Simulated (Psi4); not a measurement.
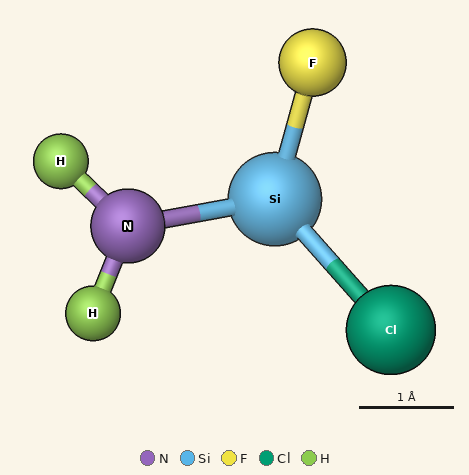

Figure 1. The structure (ball-and-stick view, seen at a tilt). Bond lengths as drawn: Cl–Si 2.06 Å, F–Si 1.60 Å, H–N 1.01 Å and N–Si 1.70 Å.

**Single-point calculation of SiNH2ClF**

- system: SiNH2ClF, multiplicity 2, SMILES N[Si](F)Cl
- method: B3LYP/cc-pVDZ, UKS (Psi4 1.11)

The geometry comes from this level: PBE0-D4/def2-TZVP.

### Input file (job.inp)
```
memory 1600 MB

molecule system {
  0 2
  N     -0.453500     0.751300     0.053100
  Si     0.437600    -0.601100    -0.475800
  F      1.950700    -0.348100    -0.031300
  Cl    -0.315600    -2.258400     0.480800
  H     -1.460600     0.711500     0.073400
  H     -0.116400     1.680800    -0.146500
  units angstrom
  symmetry c1
}

set {
  basis cc-pVDZ
  reference uks
  scf_type df
  orbital_optimizer_package ooo
}

energy_value, wavefunction = energy("b3lyp", return_wfn=True)
```

Command:
```bash
psi4 job.inp job.out -n 1
```

### Output
```
Psi4 1.11 release

   => Loading Basis Set <=

    Name: CC-PVDZ
    Role: ORBITAL
    Keyword: BASIS

         ---------------------------------------------------------
                                   SCF
                              UKS Reference
                        1 Threads,   1525 MiB Core
         ---------------------------------------------------------

  ==> Geometry <==

    Molecular point group: c1
    Full point group: C1

    Geometry (in Angstrom), charge = 0, multiplicity = 2:

       Center              X                  Y                   Z               Mass
    ------------   -----------------  -----------------  -----------------  -----------------
         N           -0.763076197332     1.664629396786     0.016587772517    14.003074004430
         SI           0.128023802668     0.312229396786    -0.512312227483    27.976926534650
         F            1.641123802668     0.565229396786    -0.067812227483    18.998403162730
         CL          -0.625176197332    -1.345070603214     0.444287772517    34.968852682000
         H           -1.770176197332     1.624829396786     0.036887772517     1.007825032230
         H           -0.425976197332     2.594129396786    -0.183012227483     1.007825032230

  Running in c1 symmetry.

  Rotational constants: A =      0.23483  B =      0.11463  C =      0.08260 [cm^-1]
  Rotational constants: A =   7039.90908  B =   3436.50890  C =   2476.26876 [MHz]
  Nuclear repulsion =  215.584267865801309

  Charge       = 0
  Multiplicity = 2
  Electrons    = 49
  Nalpha       = 25
  Nbeta        = 24

  ==> Algorithm <==

  SCF Algorithm Type is DF.
  DIIS enabled.
  MOM disabled.
  Fractional occupation disabled.
  Guess Type is SAD.
  Energy threshold   = 1.00e-06
  Density threshold  = 1.00e-06
  Integral threshold = 1.00e-12

  ==> Primary Basis <==

  Basis Set: CC-PVDZ
    Blend: CC-PVDZ
    Number of shells: 34
    Number of basis functions: 74
    Number of Cartesian functions: 78
    Spherical Harmonics?: true
    Max angular momentum: 2

  ==> DFT Potential <==

   => LibXC <=

    Version 7.1.2

   => Composite Functional: B3LYP <=

    B3LYP Hyb-GGA Exchange-Correlation Functional

    Deriv               =              1
    GGA                 =           TRUE
    Meta                =          FALSE

    Exchange Hybrid     =           TRUE
    MP2 Hybrid          =          FALSE

   => Exchange Functionals <=

    0.0800   Slater exchange
    0.7200         Becke 88

   => Exact (HF) Exchange <=

    0.2000               HF

   => Correlation Functionals <=

    0.1900   Vosko, Wilk & Nusair (VWN5_RPA)
    0.8100   Lee, Yang & Parr

   => LibXC Density Thresholds  <==

    XC_HYB_GGA_XC_B3LYP:  1.00E-15

   => Molecular Quadrature <=

    Radial Scheme          =       TREUTLER
    Pruning Scheme         =           NONE
    Nuclear Scheme         =       TREUTLER

    Blocking Scheme        =         OCTREE
    BS radius alpha        =              1
    Pruning alpha          =              1
    Radial Points          =             75
    Spherical Points       =            302
    Total Points           =         129028
    Total Blocks           =           1010
    Max Points             =            256
    Max Functions          =             74
    Weights Tolerance      =       1.00E-15

   => Loading Basis Set <=

    Name: (CC-PVDZ AUX)
    Role: JKFIT
    Keyword: DF_BASIS_SCF

  ==> Integral Setup <==

  DFHelper Memory: AOs need 0.019 GiB; user supplied 0.885 GiB.
  SCF_SUBTYPE=INCORE selected. In-core MEM_DF algorithm will be used.
  Using in-core AOs.

  ==> MemDFJK: Density-Fitted J/K Matrices <==

    J tasked:                   Yes
    K tasked:                   Yes
    wK tasked:                   No
    Memory [MiB]:               906
    Algorithm:                 Core
    Schwarz Cutoff:           1E-12
    Mask sparsity (%):       0.0000
    Fitting Condition:        1E-10

   => Auxiliary Basis Set <=

  Basis Set: (CC-PVDZ AUX)
    Blend: CC-PVDZ-JKFIT
    Number of shells: 138
    Number of basis functions: 410
    Number of Cartesian functions: 472
    Spherical Harmonics?: true
    Max angular momentum: 3

  Cached 100.0% of DFT collocation blocks in 0.233 [GiB].

  Minimum eigenvalue in the overlap matrix is 1.7112010182E-02.
  Reciprocal condition number of the overlap matrix is 3.8651971799E-03.
    Using symmetric orthogonalization.

  ==> Pre-Iterations <==

  SCF Guess: Superposition of Atomic Densities via on-the-fly atomic UHF (no occupation information).

   -------------------------
    Irrep   Nso     Nmo
   -------------------------
     A         74      74
   -------------------------
    Total      74      74
   -------------------------

  ==> Iterations <==

                           Total Energy        Delta E     RMS |[F,P]|

   @DF-UKS iter SAD:  -905.26133015243147   -9.05261e+02   0.00000e+00
   @DF-UKS iter   1:  -905.33112278351109   -9.05331e+02   1.10766e-02 ADIIS+DIIS
   @DF-UKS iter   2:  -905.33112278351109    0.00000e+00   1.71913e-02 EDIIS+DIIS
   @DF-UKS iter   3:  -905.59083322866513   -2.59710e-01   2.45170e-03 EDIIS+DIIS
   @DF-UKS iter   4:  -905.60782603800214   -1.69928e-02   1.08868e-03 ADIIS+DIIS
   @DF-UKS iter   5:  -905.60971613157005   -1.89009e-03   4.56279e-04 ADIIS+DIIS
   @DF-UKS iter   6:  -905.61013718690185   -4.21055e-04   8.70384e-05 DIIS
   @DF-UKS iter   7:  -905.61015707298861   -1.98861e-05   2.21250e-05 DIIS
   @DF-UKS iter   8:  -905.61015865542936   -1.58244e-06   9.36770e-06 DIIS
   @DF-UKS iter   9:  -905.61015893990680   -2.84477e-07   5.18165e-06 DIIS
   @DF-UKS iter  10:  -905.61015902066151   -8.07547e-08   1.67569e-06 DIIS
   @DF-UKS iter  11:  -905.61015902656402   -5.90251e-09   1.13156e-06 DIIS
   @DF-UKS iter  12:  -905.61015902988242   -3.31841e-09   1.51619e-07 Converged
  Energy and wave function converged.

  ==> Post-Iterations <==

   Electrons on quadrature grid:
      Nalpha   =   25.0000008722 ; deviation = 8.722e-07
      Nbeta    =   24.0000012514 ; deviation = 1.251e-06
      Ntotal   =   49.0000021236 ; deviation = 2.124e-06

   @Spin Contamination Metric:   2.037531463E-03
   @S^2 Expected:                7.500000000E-01
   @S^2 Observed:                7.520375315E-01
   @S   Expected:                5.000000000E-01
   @S   Observed:                5.000000000E-01

    Orbital Energies [Eh]
    ---------------------

    Alpha Occupied:

       1A   -101.534767     2A    -66.218844     3A    -24.692419
       4A    -14.340702     5A     -9.455365     6A     -7.215862
       7A     -7.209226     8A     -7.209103     9A     -5.358260
      10A     -3.718095    11A     -3.716990    12A     -3.715453
      13A     -1.194486    14A     -0.884605    15A     -0.828935
      16A     -0.558070    17A     -0.522116    18A     -0.476459
      19A     -0.447238    20A     -0.439339    21A     -0.399715
      22A     -0.347521    23A     -0.333295    24A     -0.309374
      25A     -0.211881

    Alpha Virtual:

      26A      0.038708    27A      0.040633    28A      0.061884
      29A      0.103030    30A      0.133496    31A      0.241795
      32A      0.273485    33A      0.319184    34A      0.332153
      35A      0.353111    36A      0.393810    37A      0.401650
      38A      0.497584    39A      0.542996    40A      0.567397
      41A      0.578395    42A      0.664390    43A      0.680060
      44A      0.686804    45A      0.736988    46A      0.744417
      47A      0.778887    48A      0.821969    49A      0.853678
      50A      0.866161    51A      0.916010    52A      0.964072
      53A      1.156801    54A      1.197957    55A      1.227862
      56A      1.275018    57A      1.315259    58A      1.350523
      59A      1.464984    60A      1.600395    61A      1.750472
      62A      1.942637    63A      1.978999    64A      2.219884
      65A      2.247102    66A      2.264551    67A      2.411070
      68A      2.739966    69A      2.886755    70A      3.561666
      71A      3.565801    72A      3.614239    73A      3.637706
      74A      3.838499

    Beta Occupied:

       1A   -101.533778     2A    -66.215828     3A    -24.689879
       4A    -14.336691     5A     -9.454356     6A     -7.213427
       7A     -7.208558     8A     -7.208023     9A     -5.354225
      10A     -3.715673    11A     -3.713448    12A     -3.709191
      13A     -1.188516    14A     -0.875398    15A     -0.822646
      16A     -0.548165    17A     -0.519273    18A     -0.468211
      19A     -0.441659    20A     -0.430131    21A     -0.391365
      22A     -0.338034    23A     -0.331063    24A     -0.293413

    Beta Virtual:

      25A     -0.098616    26A      0.045486    27A      0.056159
      28A      0.075439    29A      0.104712    30A      0.143109
      31A      0.247877    32A      0.292385    33A      0.325928
      34A      0.341698    35A      0.370208    36A      0.411158
      37A      0.420693    38A      0.523711    39A      0.548306
      40A      0.571200    41A      0.581321    42A      0.666891
      43A      0.685698    44A      0.693600    45A      0.741208
      46A      0.752100    47A      0.787352    48A      0.827249
      49A      0.861587    50A      0.871472    51A      0.925764
      52A      0.970339    53A      1.160899    54A      1.203525
      55A      1.232998    56A      1.279076    57A      1.319398
      58A      1.353904    59A      1.468941    60A      1.600443
      61A      1.751699    62A      1.952398    63A      1.980758
      64A      2.226157    65A      2.255989    66A      2.271213
      67A      2.415501    68A      2.743053    69A      2.888948
      70A      3.564973    71A      3.569120    72A      3.620042
      73A      3.642479    74A      3.844103

    Final Occupation by Irrep:
              A
    DOCC [    24 ]
    SOCC [     1 ]
    NA   [    25 ]
    NB   [    24 ]

  @DF-UKS Final Energy:  -905.61015902988231

   => Energetics <=

    Nuclear Repulsion Energy =            215.5842678658013085
    One-Electron Energy =               -1681.2744931485790403
    Two-Electron Energy =                 614.4666171312526330
    DFT Exchange-Correlation Energy =     -54.3865508783573404
    Empirical Dispersion Energy =           0.0000000000000000
    VV10 Nonlocal Energy =                  0.0000000000000000
    Total Energy =                       -905.6101590298823112

  UHF NO Occupations:
  HONO-2 :   23  A 1.9998638
  HONO-1 :   24  A 1.9992426
  HONO-0 :   25  A 1.0000000
  LUNO+0 :   26  A 0.0007574
  LUNO+1 :   27  A 0.0001362
  LUNO+2 :   28  A 0.0000375
  LUNO+3 :   29  A 0.0000191

Computation Completed

Properties will be evaluated at   0.000000,   0.000000,   0.000000 [a0]

Properties computed using the SCF density matrix

 Multipole Moments:

 ------------------------------------------------------------------------------------
     Multipole            Electronic (a.u.)      Nuclear  (a.u.)        Total (a.u.)
 ------------------------------------------------------------------------------------

 L = 1.  Multiply by 2.5417464519 to convert [e a0] to [Debye]
 Dipole X            :          2.3697813           -3.0296726           -0.6598913
 Dipole Y            :         -3.7439492            4.6552278            0.9112786
 Dipole Z            :          0.1320480           -0.4909492           -0.3589012
 Magnitude           :                                                    1.1809722

 ------------------------------------------------------------------------------------

	total time  =          8 seconds =       0.13 minutes

    Psi4 run time: 0:00:08.68
```

### Key numbers

```tsv
quantity	value
outcome	converged
total energy	−905.610159 hartree
basis functions	74
⟨S²⟩	0.752
dipole moment	3.00 D
hardware	1 thread of AMD EPYC (Zen 3), 24 GiB of memory available, shared host
wall time	9.9 s
peak memory	0.49 GiB
```
